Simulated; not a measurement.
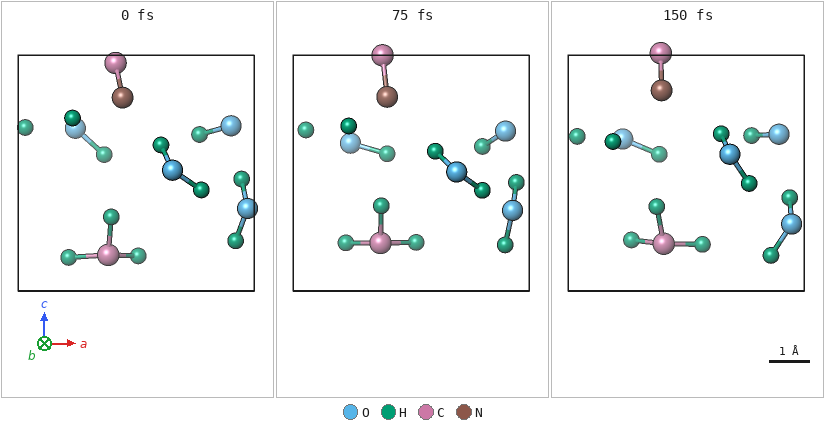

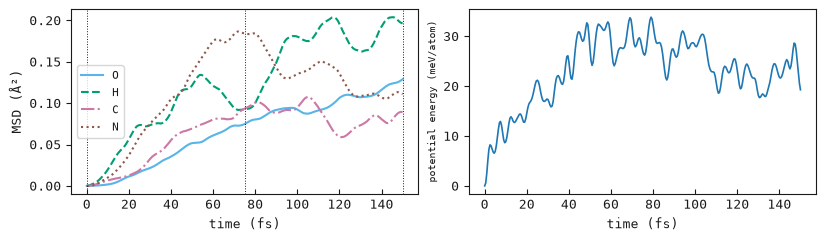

First-principles dynamics of a periodic cell with 4 H2O + 1 CH3CN at 0.907 g/cm³, 150 fs long. Frames and the history of the run. The picture is a ball-and-stick view of the simulation cell, seen along the b axis.

Level of theory: DFT PBE, scalar-relativistic, plane waves, PAW. Set-up: plane-wave cutoff 420 eV; k-point mesh 1 × 1 × 1; Fermi-Dirac smearing 0.05 eV; Langevin thermostat (NVT); set temperature 250 K; time step 0.5 fs; friction 0.02 per fs.

What happens in this trajectory?

Answer. Root-mean-square distances from the starting positions over the second half, with the common drift of all atoms taken out: H 0.41 Å, N 0.37 Å, O 0.32 Å, C 0.29 Å. The heavy atoms stay within a fraction of a molecule's size of their starting places; so short a run doesn't tell a liquid from a solid. The mean temperature in the second half is 220 K (standard deviation 26 K). The potential energy still changes at the end, so equilibrium isn't shown. The potential energy in the second half lies on average 24.8 meV per atom above the first frame.

Limits of the set-up: the periodic images lie only 5.9 Å apart, so the values are limited by the cell's size.

The PBE dynamics run behind this (18 atoms in its input) took 3.8 min (wall time) on one thread of Arm Neoverse V2, with a peak memory of 0.31 GiB. Launch command: `dft run input.yaml --threads 1 --pin off --max-ram 3072MiB --backend cpu --events-out ev --progress --plain --runs-dir out`. The host was shared, and the program was a development build.
